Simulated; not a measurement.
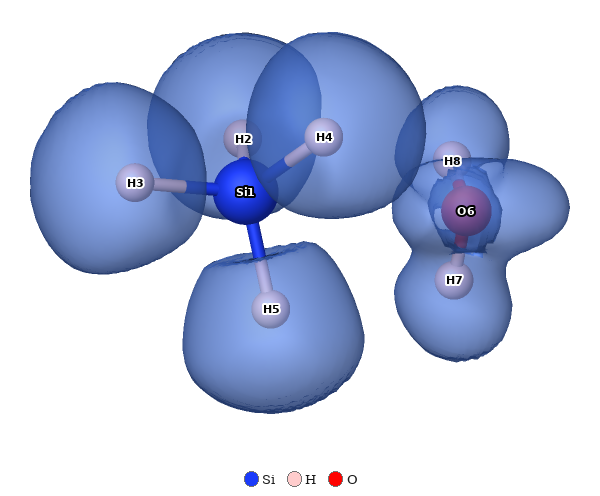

Figure. SiH4···H2O. Isosurface of the ELF at 0.75 (blue), seen at a tilt. Core shells and regions of very low density are left out.

All numbers below come from RKS PBE0/def2-SVP.

```xyz
8

Si    0.3864    0.0344   -0.1398
H     0.4016   -0.1256    1.3454
H     1.8098    0.0052   -0.6053
H    -0.2168    1.3359   -0.5345
H    -0.3222   -1.1147   -0.7755
O    -2.4691    0.0309    0.8822
H    -2.6144   -0.9160    0.7777
H    -2.2374    0.1203    1.8136
```

Q: Where are the electrons localised?

A: The surface consists of four regions around hydrogen nuclei and one joined region spread over several atoms (H, O), in which their bonds and any lone pairs are merged.

Values along some short contacts:
Si1···O6 (3.03 Å): the ELF dips to about 0.05 between them. O–H (0.96 Å): the ELF climbs to about 1 towards the hydrogen, as it does in any bond to H; a covalent bond by its length.

The PBE0/def2-SVP relaxation behind this (8 atoms in its input) took 15 s on one thread of Arm Neoverse V2, with a peak memory of 0.11 GiB. The host was shared, so the time is rough. The program was a development build.
